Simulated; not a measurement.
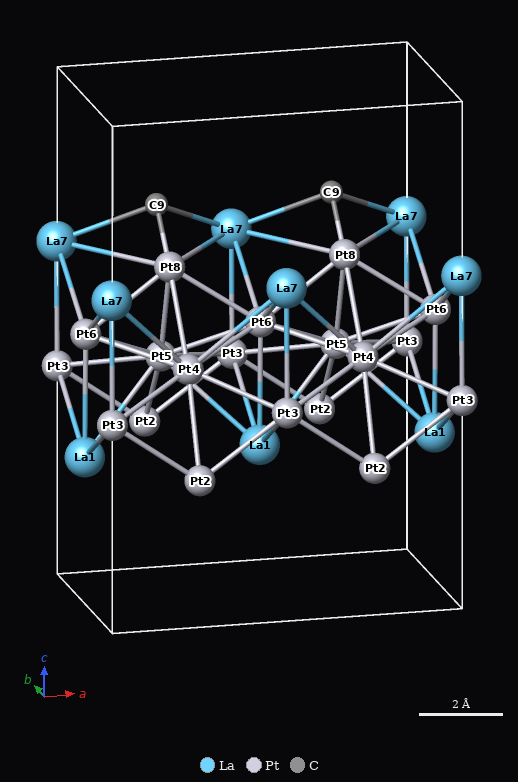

**Figure 1.** The input geometry (ball-and-stick view of the 2 × 1 repeat of the cell, with the vacuum cut short, seen slightly off an axis; atoms are numbered from 1 in the order of the input). An atom can appear more than once, as a periodic image.

# La₂Pt₆C: single-point calculation

System: La₂Pt₆C (slab, 9 atoms in the cell).
Method: DFT, PBEsol, plane waves, PAW, Ueff = 4 eV on C g.

**Input file**
```yaml
crystal:
  lattice:
    - [4.3734319752, 0.0, 0.0]
    - [0.0, 5.3808102183, 0.0]
    - [0.0, 0.0, 23.659918342]
  atoms:
    - { symbol: La, position: [0.0, 0.5, 0.3592573684] }
    - { symbol: Pt, position: [0.5, 0.0, 0.3592573684] }
    - { symbol: Pt, position: [0.0, 0.0, 0.4249087409] }
    - { symbol: Pt, position: [0.5, 0.2109503707, 0.4644553371] }
    - { symbol: Pt, position: [0.5, 0.7090834355, 0.4472013805] }
    - { symbol: Pt, position: [0.0, 0.483072594, 0.4913131096] }
    - { symbol: La, position: [0.0, 0.0133430476, 0.556891864] }
    - { symbol: Pt, position: [0.5, 0.5472646126, 0.5522590816] }
    - { symbol: C, position: [0.5, 0.7854757985, 0.6037173859] }
basis:
  ecutwfc: 420
kpoints:
  mp_grid: { grid: [7, 6, 1] }
hamiltonian:
  xc: pbesol
  hubbard: { sites: [{ species: C, l: g, u_eff: 4.0 }] }
scf:
  occupations: { method: gaussian, width: 0.1 }
  max_iter: 100
output:
  forces: true
  eigenvalues: true
efield:
  axis: 3
  dipole_correction: true
  ramp_width: 0.04
```

Run as:
```bash
dft run input.yaml --threads 4 --pin off --max-ram 10240MiB --backend cpu --events-out ev --progress --plain --runs-dir out
```

**Output**
```
Error: YAML parse error: error: line 22 column 12: hamiltonian.hubbard: unknown variant `g`, expected one of `s`, `p`, `d`, `f`
  --> <input>:22:12
   |
20 | hamiltonian:
21 |   xc: pbesol
22 |   hubbard: { sites: [{ species: C, l: g, u_eff: 4.0 }] }
   |            ^ hamiltonian.hubbard: unknown variant `g`, expected one of `s`, `p`, `d`, `f`
23 | scf:
24 |   occupations: { method: gaussian, width: 0.1 }
   |
```

**Outcome**

```json
{"quantity": "outcome", "value": "refused by the program"}
{"quantity": "hardware", "value": "4 threads of Arm Neoverse V2, 24 GiB of memory available, shared host"}
```

**What went wrong**

A setting was made wrong on purpose: a U on a shell that isn't there (`hamiltonian.hubbard`). The program refused the input: “YAML parse error: error: line 22 column 12: hamiltonian.hubbard: unknown variant `g`, expected one of `s`, `p`, `d`, `f` --> <input>:22:12 | 20 | hamiltonian: 21 | xc: pbesol 22 | hubbard: { sites: [{ species: C, l: g, u_eff: 4.0 }] } | ^ hamiltonian.hubbard: unknown variant `g`, expected one of `s`, `p`, `d`, `f` 23 …”

Timing: the run behind this (9 atoms in its input) lasted 0.02 s of wall time on 4 threads of Arm Neoverse V2. The machine was shared with other jobs. The program was a development build.
